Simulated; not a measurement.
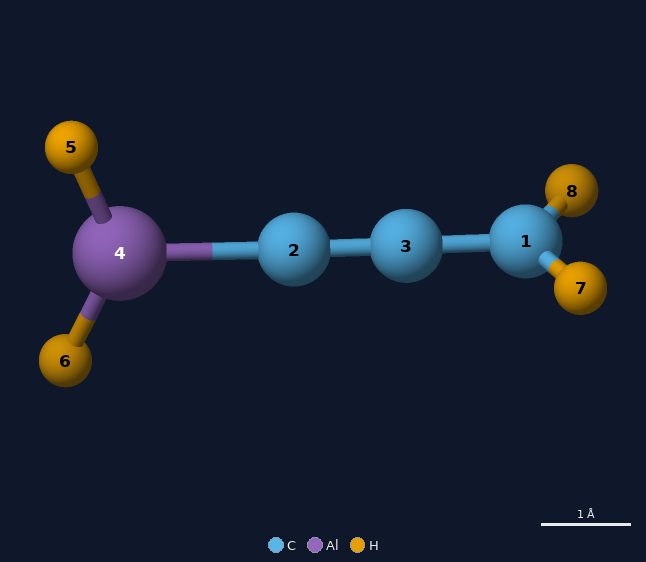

The atoms are numbered. State: charge +1, singlet. The geometry was computed by an optimisation with PBE-D4/def2-SVP. No frequency run is at hand to confirm it as a minimum.

What are the angles C3–C1–H7, H7–C1–H8, C3–C2–Al4, C1–C3–C2, C2–Al4–H5, C2–Al4–H6, H5–Al4–H6?

| angle | degrees |
| --- | --- |
| C3–C1–H7 | 121.0 |
| H7–C1–H8 | 117.9 |
| C3–C2–Al4 | 179.2 |
| C1–C3–C2 | 179.7 |
| C2–Al4–H5 | 110.7 |
| C2–Al4–H6 | 112.2 |
| H5–Al4–H6 | 137.1 |

Time and hardware: the run behind this (8 atoms in its input) took 11 s of wall time on 2 threads of Arm Neoverse V1. The host was shared with other jobs. The program was a development build.
